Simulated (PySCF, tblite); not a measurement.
# C7H12BF3: geometry, infrared bands and NMR shifts

Wanted: the infrared bands and NMR shifts of C7H12BF3 (`FC(F)(F)C[C@H]1BCCCC1`), by calculation.

The runs use tblite 0.8.0 and PySCF 2.14.0, with density-fitted response routines of our own; the level of theory stands in each step. All values are computed, except where a source is named. Atoms are numbered from 0 throughout.

### Step 1. The starting structure

23 atoms, charge 0, multiplicity 1; geometry from: force field or distance geometry start.

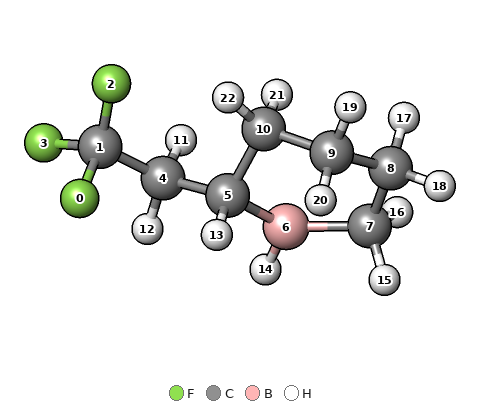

The starting geometry (fluorine green, carbon grey, boron pink, hydrogen white), atoms numbered; sticks join atoms by distance.

### Step 2. Geometry optimisation with GFN2-xTB

The job: settings as JSON, then the geometry in Å.

```
{"job": {"kind": "relax", "xc": "GFN2-xTB", "basis": "xTB"}, "charge": 0, "multiplicity": 1}
F     -3.183500     0.975900     1.057600
C     -2.936200     0.623200    -0.274700
F     -2.611600     1.738800    -0.960000
F     -4.106200     0.031600    -0.737100
C     -1.900500    -0.453100    -0.222400
C     -0.593700    -0.078100     0.404400
B      0.314200    -1.399700     0.300700
C      1.892400    -1.343300     0.350100
C      2.444100    -0.015800    -0.090800
C      1.520800     1.128600     0.245600
C      0.176600     0.955800    -0.398700
H     -1.679600    -0.805500    -1.255900
H     -2.281800    -1.347800     0.332400
H     -0.682400     0.248900     1.455600
H     -0.196100    -2.419800     0.603100
H      2.207200    -1.589200     1.377200
H      2.260300    -2.085700    -0.392200
H      2.624100    -0.012800    -1.179800
H      3.423800     0.143000     0.410000
H      1.974500     2.065700    -0.165300
H      1.398300     1.235600     1.339200
H      0.297600     0.518000    -1.402500
H     -0.367100     1.912400    -0.513500
```

On the command line:

```sh
> OMP_NUM_THREADS=1 python probes_run.py task.json out
```

The driver reads the jobs from task.json and runs them one after another.

Output:

```text
step      E/eV     max force
  0    -994.04293    1.933
  1    -994.35993    1.479
  2    -994.54095    0.873
  3    -994.62441    0.645
  4    -994.66770    0.361
  5    -994.68605    0.364
  6    -994.70804    0.314
  7    -994.72117    0.274
  8    -994.73219    0.196
  9    -994.74077    0.195
 10    -994.74862    0.181
 11    -994.75537    0.195
 12    -994.76169    0.176
 13    -994.76778    0.189
 14    -994.77314    0.171
 15    -994.77701    0.143
 16    -994.77979    0.119
 17    -994.78235    0.139
 18    -994.78520    0.159
 19    -994.78830    0.135
 20    -994.79139    0.126
 21    -994.79420    0.134
 22    -994.79669    0.120
 23    -994.79908    0.105
 24    -994.80172    0.106
 25    -994.80474    0.128
 26    -994.80787    0.145
 27    -994.81073    0.105
 28    -994.81334    0.119
 29    -994.81598    0.125
 30    -994.81867    0.127
 31    -994.82098    0.106
 32    -994.82275    0.091
 33    -994.82431    0.089
 34    -994.82596    0.084
 35    -994.82770    0.095
 36    -994.82945    0.101
 37    -994.83122    0.096
 38    -994.83298    0.096
 39    -994.83449    0.085
 40    -994.83555    0.067
 41    -994.83636    0.065
 42    -994.83719    0.078
 43    -994.83807    0.076
 44    -994.83881    0.059
 45    -994.83936    0.045
 46    -994.83986    0.047
 47    -994.84042    0.062
 48    -994.84101    0.068
 49    -994.84149    0.049
 50    -994.84186    0.040
 51    -994.84217    0.038
 52    -994.84246    0.036
 53    -994.84268    0.034
 54    -994.84288    0.033
 55    -994.84307    0.030
 56    -994.84325    0.025
 57    -994.84340    0.026
 58    -994.84354    0.026
 59    -994.84371    0.030
 60    -994.84389    0.029
 61    -994.84405    0.024
 62    -994.84417    0.024
 63    -994.84427    0.022
 64    -994.84436    0.020
 65    -994.84444    0.017
 66    -994.84451    0.019
 67    -994.84458    0.018
 68    -994.84465    0.023
 69    -994.84473    0.020
 70    -994.84480    0.016
 71    -994.84485    0.014
 72    -994.84489    0.014
 73    -994.84492    0.013
 74    -994.84495    0.012
 75    -994.84498    0.011
 76    -994.84500    0.012
 77    -994.84503    0.015
 78    -994.84508    0.016
 79    -994.84514    0.017
 80    -994.84519    0.016
 81    -994.84524    0.016
 82    -994.84527    0.013
 83    -994.84530    0.011
 84    -994.84532    0.010
```

The steps of the relaxation: (not every step is listed)

| step | energy from step 0 (eV) | largest force (eV/Å) |
| --- | --- | --- |
| 0 | 0.0000 | 1.9334 |
| 1 | -0.3170 | 1.4786 |
| 2 | -0.4980 | 0.8727 |
| 3 | -0.5815 | 0.6449 |
| 4 | -0.6248 | 0.3613 |
| 5 | -0.6431 | 0.3638 |
| 6 | -0.6651 | 0.3141 |
| 7 | -0.6782 | 0.2738 |
| 8 | -0.6893 | 0.1958 |
| 15 | -0.7341 | 0.1434 |
| 22 | -0.7538 | 0.1203 |
| 29 | -0.7731 | 0.1246 |
| 36 | -0.7865 | 0.1009 |
| 43 | -0.7951 | 0.0757 |
| 50 | -0.7989 | 0.0404 |
| 57 | -0.8005 | 0.0262 |
| 64 | -0.8014 | 0.0200 |
| 71 | -0.8019 | 0.0143 |
| 78 | -0.8022 | 0.0162 |
| 79 | -0.8022 | 0.0167 |
| 80 | -0.8023 | 0.0157 |
| 81 | -0.8023 | 0.0158 |
| 82 | -0.8023 | 0.0132 |
| 83 | -0.8024 | 0.0114 |
| 84 | -0.8024 | 0.0096 |

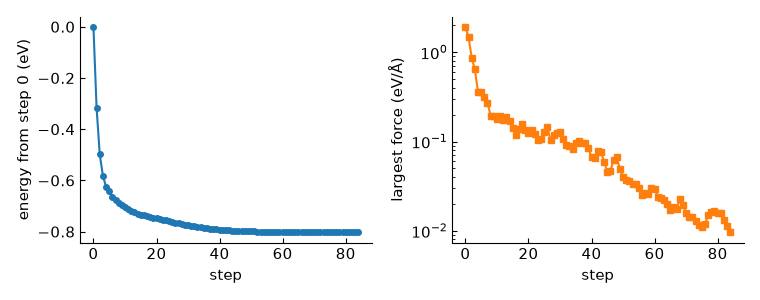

Energy and largest force along the relaxation.

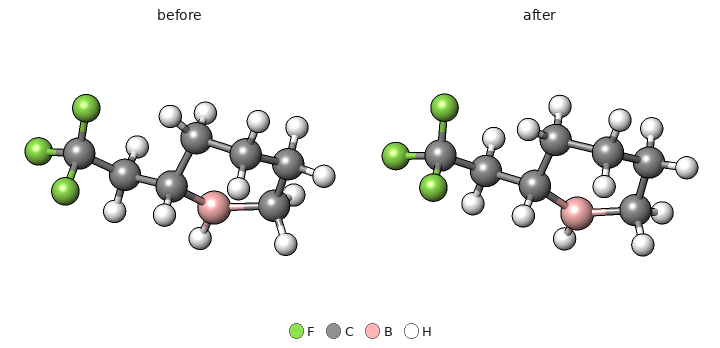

Before and after, at one scale.

Distances of close pairs at the start and the end, largest changes first:

| bond | before (Å) | after (Å) | change (Å) |
| --- | --- | --- | --- |
| F0–C1 | 1.400 | 1.343 | -0.058 |
| C1–F3 | 1.390 | 1.347 | -0.043 |
| C4–C5 | 1.497 | 1.538 | +0.041 |
| C7–C8 | 1.504 | 1.533 | +0.029 |
| C4–H12 | 1.120 | 1.092 | -0.028 |
| C9–H19 | 1.119 | 1.092 | -0.028 |
| C9–C10 | 1.501 | 1.526 | +0.026 |
| C5–B6 | 1.607 | 1.583 | -0.024 |

The next job starts from the end point, and lists it.

### Step 3. Infrared spectrum with GFN2-xTB

The job: settings as JSON, then the geometry in Å.

```
{"job": {"kind": "ir", "xc": "GFN2-xTB", "basis": "xTB"}, "charge": 0, "multiplicity": 1}
F     -2.975457     1.100461     1.022226
C     -2.920263     0.609848    -0.226265
F     -2.693115     1.656590    -1.035367
F     -4.166650     0.188438    -0.516142
C     -1.910593    -0.510929    -0.379664
C     -0.556235    -0.228434     0.291934
B      0.361377    -1.513191     0.407032
C      1.915864    -1.329404     0.482418
C      2.438665    -0.040609    -0.162058
C      1.563319     1.153236     0.202843
C      0.144971     0.986739    -0.336056
H     -1.780372    -0.681679    -1.449849
H     -2.365931    -1.400480     0.059439
H     -0.770391     0.030876     1.340504
H     -0.124431    -2.573076     0.522142
H      2.162087    -1.305237     1.551509
H      2.465732    -2.185724     0.085654
H      2.441652    -0.160444    -1.247729
H      3.468773     0.145411     0.149735
H      1.997716     2.064756    -0.212233
H      1.529955     1.264185     1.288816
H      0.188354     0.856542    -1.419957
H     -0.419780     1.899106    -0.135914
```

Output:

```text
mode    cm-1     km/mol
  1      30.2      0.55
  2      51.4      0.41
  3     103.6      1.33
  4     133.1      2.34
  5     159.7      1.92
  6     252.0      0.64
  7     273.9      0.31
  8     296.8      1.03
  9     333.9      1.01
 10     361.7      0.58
 11     425.2      5.62
 12     436.0      0.77
 13     475.8      6.60
 14     478.6      9.09
 15     539.6     20.31
 16     592.3     23.93
 17     661.3     19.63
 18     733.4     32.74
 19     808.3     15.00
 20     819.3     46.42
 21     861.4     26.66
 22     879.0     28.21
 23     891.1      3.46
 24     921.4     10.21
 25     938.2      2.85
 26    1002.3     59.21
 27    1003.1    118.58
 28    1035.9     58.34
 29    1043.1    242.91
 30    1073.7      3.82
 31    1077.6      3.24
 32    1132.4     28.06
 33    1148.4      9.15
 34    1156.7     51.25
 35    1175.4    102.36
 36    1188.8    204.69
 37    1205.7     17.95
 38    1225.9     65.95
 39    1234.1      6.97
 40    1260.9     25.44
 41    1288.7      9.24
 42    1307.5     13.35
 43    1322.0     10.61
 44    1344.8      4.08
 45    1353.8      1.09
 46    1360.3      1.47
 47    1443.7      6.68
 48    1453.1     11.14
 49    1487.7      0.91
 50    1493.4      1.95
 51    1505.9      0.18
 52    2631.6    139.74
 53    2875.0     18.57
 54    2914.1     19.27
 55    2964.0     29.89
 56    2967.3      7.49
 57    2973.9     19.66
 58    2977.0     42.64
 59    2986.2     55.36
 60    2986.8    111.52
 61    2991.8     51.04
 62    2995.2     39.72
 63    2998.8     14.10
```

Which atoms move in the most intense modes:

| cm⁻¹ | km/mol | atoms |
| --- | --- | --- |
| 1002 | 59.2 | H14 14 %, C1 14 %, H13 10 % |
| 1003 | 118.6 | H15 14 % |
| 1043 | 242.9 | C1 59 %, F3 17 % |
| 1175 | 102.4 | H13 24 %, C1 18 %, H11 13 % |
| 1189 | 204.7 | C1 70 % |
| 1226 | 66.0 | C5 13 %, H18 13 %, B6 12 %, H16 10 % |
| 2632 | 139.7 | H14 92 % |
| 2987 | 111.5 | H17 41 %, H20 24 %, H18 10 %, H16 10 % |

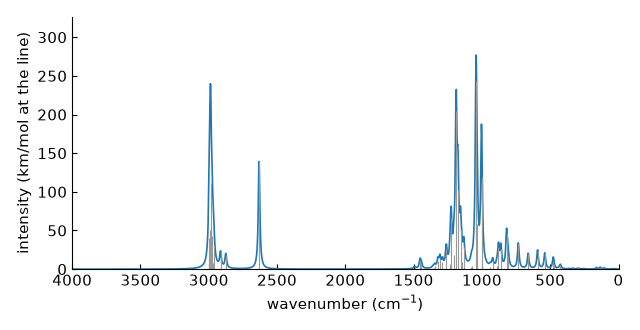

The infrared spectrum from these modes, unscaled. Lines are broadened to a width of 14 cm⁻¹ (Lorentzian).

### Step 4. Nuclear shieldings: PBE0/pcSseg-1

Settings changed since step 3:

```diff
@@ -1,2 +1,2 @@
-{"job": {"kind": "ir", "xc": "GFN2-xTB", "basis": "xTB"}, "charge": 0, "multiplicity": 1}
+{"job": {"kind": "nmr", "xc": "PBE0", "basis": "pcSseg-1"}, "charge": 0, "multiplicity": 1}
 F     -2.975457     1.100461     1.022226
```

Level: GIAO PBE0/pcSseg-1 NMR shielding, non-relativistic, gas phase.

Output:

```text
coarse grid: 19392 points
cycle   1  E = -597.4123451209  dE =  1.472e+00  |g| = 9.395e-01  |ddm| = 4.169e+00
cycle   2  E = -597.2824682648  dE =  1.299e-01  |g| = 1.336e+00  |ddm| = 1.278e+00
cycle   3  E = -597.5767518762  dE = -2.943e-01  |g| = 7.268e-02  |ddm| = 7.561e-01
cycle   4  E = -597.5775539131  dE = -8.020e-04  |g| = 4.059e-02  |ddm| = 8.307e-02
cycle   5  E = -597.5779108701  dE = -3.570e-04  |g| = 6.776e-03  |ddm| = 3.621e-02
cycle   6  E = -597.5779206226  dE = -9.753e-06  |g| = 1.839e-03  |ddm| = 8.947e-03
final grid: 188944 points
cycle   7  E = -597.6621974669  dE = -8.262e-05  |g| = 1.122e-02  |ddm| = 4.503e-02
cycle   8  E = -597.6621790863  dE =  1.838e-05  |g| = 1.468e-02  |ddm| = 2.244e-02
cycle   9  E = -597.6622283758  dE = -4.929e-05  |g| = 8.353e-04  |ddm| = 1.247e-02
cycle  10  E = -597.6622284810  dE = -1.052e-07  |g| = 3.233e-04  |ddm| = 8.104e-04
cycle  11  E = -597.6622284962  dE = -1.516e-08  |g| = 8.883e-05  |ddm| = 2.539e-04
cycle  12  E = -597.6622284976  dE = -1.425e-09  |g| = 2.238e-05  |ddm| = 8.157e-05
cycle  13  E = -597.6622284977  dE = -9.277e-11  |g| = 4.237e-06  |ddm| = 1.851e-05
converged SCF energy = -597.6622284977

GIAO shielding tensors (ppm)
atom      isotropic    diamagn.    paramagn.     s11        s22        s33       span
  0 F      264.946     475.825    -210.879    171.546    277.569    345.722    174.176
  1 C       50.118     244.092    -193.974     45.088     48.164     57.103     12.015
  2 F      245.349     475.629    -230.280    157.953    247.489    330.605    172.652
  3 F      243.991     466.786    -222.795    154.511    234.244    343.218    188.707
  4 C      143.949     249.061    -105.112    122.106    147.362    162.379     40.272
  5 C      149.412     253.417    -104.005    130.455    143.546    174.234     43.778
  6 B        9.668     188.874    -179.206    -69.248    -19.001    117.253    186.500
  7 C      156.618     251.718     -95.100    134.123    153.445    182.287     48.164
  8 C      159.553     247.422     -87.869    148.401    157.148    173.110     24.709
  9 C      156.344     247.883     -91.539    152.482    157.494    159.055      6.573
 10 C      152.586     248.831     -96.245    135.911    152.986    168.860     32.949
 11 H       29.641      30.587      -0.946     26.071     29.307     33.545      7.474
 12 H       29.019      29.735      -0.716     24.029     28.581     34.446     10.417
 13 H       30.413      33.688      -3.275     25.299     31.518     34.421      9.122
 14 H       23.790      30.661      -6.872     17.623     26.183     27.563      9.940
 15 H       30.722      29.956       0.766     26.426     28.861     36.879     10.453
 16 H       29.540      29.297       0.243     24.742     27.997     35.881     11.139
 17 H       30.411      31.017      -0.606     26.631     28.826     35.774      9.143
 18 H       29.730      29.184       0.545     24.438     28.059     36.692     12.254
 19 H       29.730      30.452      -0.722     24.399     28.452     36.338     11.939
 20 H       30.346      32.148      -1.802     26.097     29.553     35.387      9.290
 21 H       30.581      33.349      -2.768     25.812     31.393     34.537      8.724
 22 H       29.237      33.080      -3.843     22.787     30.092     34.833     12.045
```

It took 1.9 min on 1 thread of Arm Neoverse N1, shared host; peak memory 1.1 GiB.

Shifts follow as δ = σ(reference) − σ, with reference shieldings (ppm) from runs at the same level and on the same kind of geometry: 1H TMS 31.72, 13C TMS 186.9, 19F CFCl3 170.9, 11B BF3·OEt2 100.1. The references are single molecules in the gas phase, so shifts against H2O, NH3, PH3, H3PO4 or CFCl3 are not on the usual liquid scales and can be off by tens of ppm. Atoms listed in one row are averaged.

| atoms | environment | σ (ppm) | δ (ppm) | δ scaled to CDCl3 |
| --- | --- | --- | --- | --- |
| C1 | CF3 carbon | 50.1 | 136.8 | 131.6 |
| C4 | sp3 CH2 | 143.9 | 43.0 | 40.0 |
| C5 | sp3 CH bonded to B | 149.4 | 37.5 | 34.7 |
| C10 | sp3 CH2 in a ring | 152.6 | 34.3 | 31.6 |
| C9 | sp3 CH2 in a ring | 156.3 | 30.6 | 27.9 |
| C7 | sp3 CH2 bonded to B | 156.6 | 30.3 | 27.7 |
| C8 | sp3 CH2 in a ring | 159.6 | 27.4 | 24.8 |
| H14 | hydrogen on a boron bonded to 2 C, in a 6-membered ring | 23.79 | 7.93 | – |
| H12 | hydrogen on an sp3 CH2 | 29.02 | 2.70 | 2.65 |
| H22 | hydrogen on an sp3 CH2 in a ring | 29.24 | 2.48 | 2.44 |
| H16 | hydrogen on an sp3 CH2 bonded to B | 29.54 | 2.18 | 2.16 |
| H11 | hydrogen on an sp3 CH2 | 29.64 | 2.08 | 2.06 |
| H18 | hydrogen on an sp3 CH2 in a ring | 29.73 | 1.99 | 1.98 |
| H19 | hydrogen on an sp3 CH2 in a ring | 29.73 | 1.99 | 1.98 |
| H20 | hydrogen on an sp3 CH2 in a ring | 30.35 | 1.37 | 1.40 |
| H17 | hydrogen on an sp3 CH2 in a ring | 30.41 | 1.31 | 1.34 |
| H13 | hydrogen on an sp3 CH bonded to B | 30.41 | 1.30 | 1.34 |
| H21 | hydrogen on an sp3 CH2 in a ring | 30.58 | 1.14 | 1.18 |
| H15 | hydrogen on an sp3 CH2 bonded to B | 30.72 | 1.00 | 1.04 |
| F0, F2, F3 | fluorine of a CF3 group | 251.4 | -80.5 | – |
| B6 | boron bonded to 2 C, H, in a 6-membered ring | 9.7 | 90.4 | – |

The scaled column applies a straight-line fit of computed shieldings to shifts measured in CDCl3, and one for carbons that bear F (root-mean-square error 0.16 ppm for H, 1.9 ppm for C).

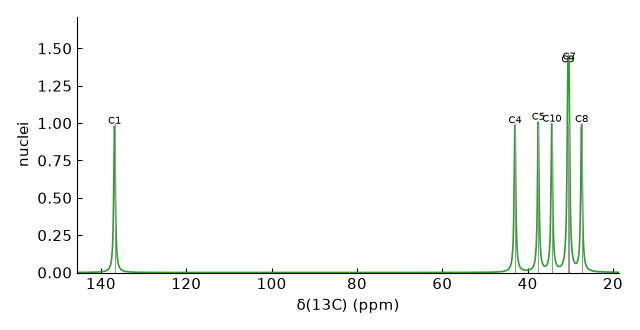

13C lines at the computed shifts, without couplings. Lines are broadened to a width of 0.44 ppm (Lorentzian).

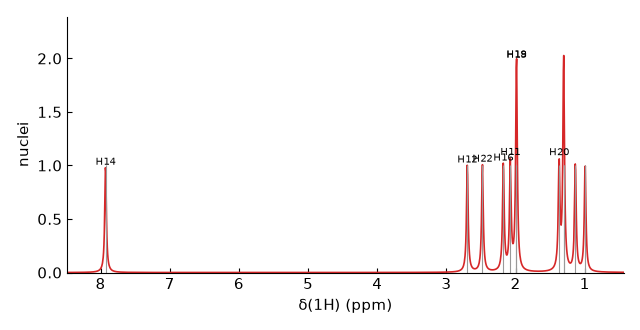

1H lines at the computed shifts, without couplings. Lines are broadened to a width of 0.03 ppm (Lorentzian).

The run also stored atomic charges by several schemes (e):

| atoms | Mulliken | IAO | Hirshfeld | ESP fit |
| --- | --- | --- | --- | --- |
| F0, F2, F3 | -0.28 | -0.29 | -0.09 | -0.22 |
| C1 | 0.81 | 0.80 | 0.26 | 0.67 |
| C4 | -0.25 | -0.30 | -0.09 | -0.67 |
| C5 | -0.56 | -0.25 | -0.09 | 0.37 |
| B6 | 0.45 | 0.20 | 0.18 | 0.22 |
| C7 | -0.47 | -0.41 | -0.14 | -0.19 |
| C8 | -0.21 | -0.25 | -0.07 | 0.07 |
| C9 | -0.22 | -0.25 | -0.07 | -0.12 |
| C10 | -0.16 | -0.25 | -0.08 | -0.09 |

ESP fit charges:

F0 -0.21; C1 0.67; F2 -0.22; F3 -0.21; C4 -0.67; C5 0.37; B6 0.22; C7 -0.19; C8 0.07; C9 -0.12; C10 -0.09; H11 0.19; H12 0.18; H13 -0.04; H14 -0.15; H15 0.05; H16 0.03; H17 0.00; H18 -0.01; H19 0.03; H20 0.02; H21 0.03; H22 0.03

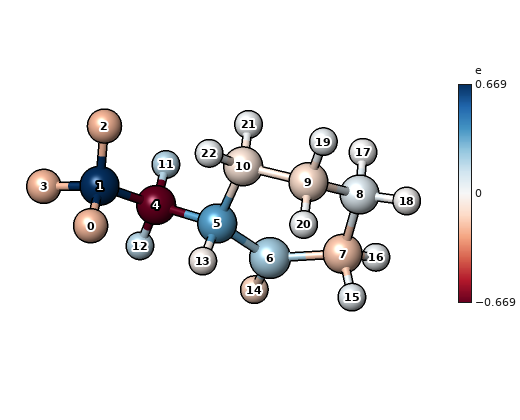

ESP fit charges, as colours on the atoms.

Mayer bond orders: F0–C1 0.99, C1–F2 0.99, C1–F3 0.99, C1–C4 1.03, C4–C5 1.03, C5–B6 0.93, B6–C7 1.01, C7–C8 1.04, C8–C9 1.04, C9–C10 1.05, C10–C5 1.01.

Ring of atoms C5, B6, C7, C8, C9, C10: NICS(0) 1.6, NICS(1) -1.2, NICS(1)zz 3.4 ppm (means of both faces).

### Step 5. Outcome

```
                                                                 quantity                                                                       value
                                strongest single infrared mode (GFN2-xTB)                                                       1043 cm⁻¹, 243 km/mol
                                             zero-point energy (GFN2-xTB)                                                              114.4 kcal/mol
                                   13C shifts against TMS (PBE0/pcSseg-1)                               136.8, 43.0, 37.5, 34.3, 30.6, 30.3, 27.4 ppm
                                    1H shifts against TMS (PBE0/pcSseg-1)  7.93, 2.70, 2.48, 2.18, 2.08, 1.99, 1.99, 1.37, 1.31, 1.30, 1.14, 1.00 ppm
19F shifts against CFCl3 (PBE0/pcSseg-1, means over atoms taken as alike)                                                                   -80.5 ppm
                              11B shifts against BF3·OEt2 (PBE0/pcSseg-1)                                                                    90.4 ppm
```

What this shows: Relaxing lowered the energy by 0.802 eV in 84 steps; the close pair that moved most is F0–C1, from 1.400 to 1.343 Å. No mode is imaginary among the 63: a minimum at this level. The strongest single mode, at 1043 cm⁻¹, moves mainly C1. GFN2-xTB is a fitted tight-binding method: band positions and strengths are rough. Its intensities can rank the bands wrongly.
